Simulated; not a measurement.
**F2GeH3NO···HCl: density, localisation and related maps**

Input

```
crystal:
  periodic: [false, false, false]
  atoms:
    - { symbol: Ge, position_ang: [0.0, 0.0, 0.0] }
    - { symbol: Cl, position_ang: [0.0, 0.0, 2.57] }
    - { symbol: F, position_ang: [1.5842, 0.0, -0.5594] }
    - { symbol: F, position_ang: [-0.7913, 1.3709, -0.5594] }
    - { symbol: O, position_ang: [-0.8337, -1.4443, -0.5894] }
    - { symbol: H, position_ang: [-1.2883, -1.91, 0.183] }
    - { symbol: "N", position_ang: [1.1535, -1.7516, 0.6969] }
    - { symbol: H, position_ang: [0.7143, -2.7162, 0.68] }
    - { symbol: H, position_ang: [2.1458, -1.6271, 1.048] }
    - { symbol: H, position_ang: [0.8026, -1.2188, 1.8686] }
basis:
  gaussian: { orbitals: def2-SVP }
hamiltonian:
  xc: pbe0
relax:
  f_tol: 0.15
  max_steps: 25
  restrain:
    - { distance: [0, 6], at: 1.91, k: 30.0 }
    - { distance: [9, 1], at: 1.37, k: 30.0 }
    - { distance: [0, 1], at: 3.42, k: 30.0 }
    - { distance: [9, 6], at: 2.26, k: 30.0 }
output:
  orbitals: {}
```

Launched as:

```sh
dft run input.yaml --threads 4 --pin off --max-ram 5120MiB --backend cpu --events-out ev --progress --plain --runs-dir out
```

The fields are those of the run's last geometry, not of the input's.

Not at a stationary point (largest force 1.2 eV/Å).

Method: RKS PBE0/def2-SVP.

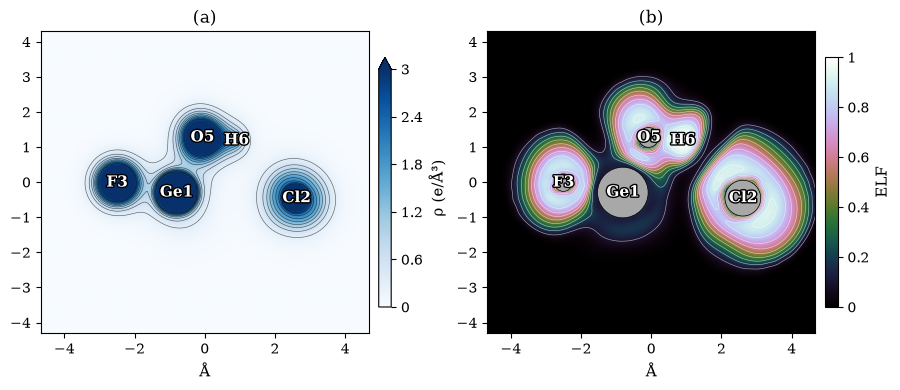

Figure 1. (a) electron density; (b) electron localisation function on the plane of atoms Ge1, O5 and H6. Grey discs cover the atomic cores in the ELF map.

> Interpret the plot.

- The section cuts through Ge, Cl, F, O and H sites.
- Ge–F (1.72 Å): ρ is about 0.95 e/Å³ halfway; the ELF peaks at about 0.85 in the valence shell of F, 0.6 Å from its nucleus, and is about 0.20 at the midpoint.
- Ge–O (1.73 Å): ρ is about 1.1 e/Å³ halfway; the ELF peaks at about 0.85 in the valence shell of O, 0.6 Å from its nucleus, and is about 0.35 at the midpoint.
- O–H (0.97 Å): ρ at the midpoint is about 3.7 e/Å³; the ELF climbs to about 1 towards the hydrogen, as it does in any bond to H; a covalent bond by its length.
- The ELF also peaks beside Cl2, F3 and O5, away from the bonds: lone-pair regions.

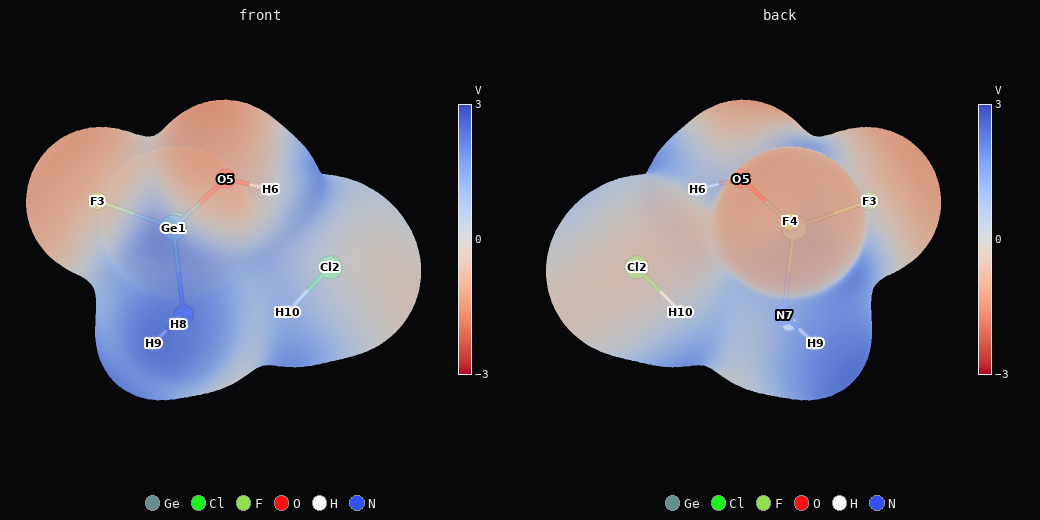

Figure 2. The electrostatic potential painted on the density surface at 0.002 e/bohr³, seen from the front and from behind; the colour scale runs from red (negative) to blue (positive).

> Where is the surface potential most negative and most positive?

The most negative region (about −1.4 V) lies over O5, the most positive (about +2.3 V) over H8 and H9. Cl2 shows a σ-hole: about +0.5 V at the tip opposite its bond, against about 0.0 V on its flanks. O5 is a likely acceptor of a hydrogen bond.

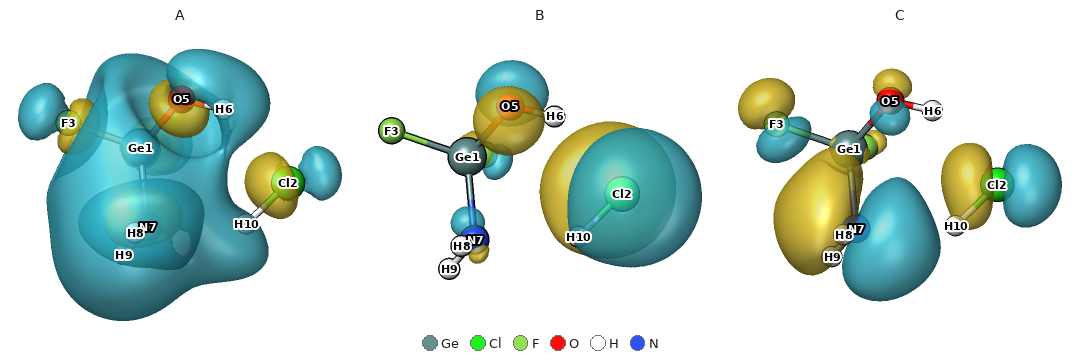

Figure 3. Three frontier orbitals at ±0.06 Å⁻³ᐟ² (yellow and cyan are the two phases), in no order.

> Which picture is the HOMO−1, the HOMO and the LUMO?

B is the HOMO−1 (−9.47 eV). Its weight (Hirshfeld) is mainly on Cl2 (about 90 %) and O5 (about 5 %); largely a lone pair of Cl2. C is the HOMO (−8.86 eV). By Hirshfeld shares it lies mainly on N7 (about 65 %), Ge1 (about 10 %) and Cl2 (about 10 %); largely a lone pair of N7. A is the LUMO (−0.30 eV). By Hirshfeld shares it lies mainly on Ge1 (about 30 %), N7 (about 15 %), O5 (about 10 %), F3 (about 10 %), F4 (about 10 %) and H8 (about 10 %).

> What is the HOMO–LUMO gap?

8.56 eV between the orbital energies.

Time and hardware: the PBE0/def2-SVP relaxation behind this (10 atoms in its input) took 68 s (wall time) on 4 threads of Arm Neoverse V1, with a peak memory of 0.35 GiB. The host was shared, so the time is rough. The program was a development build.
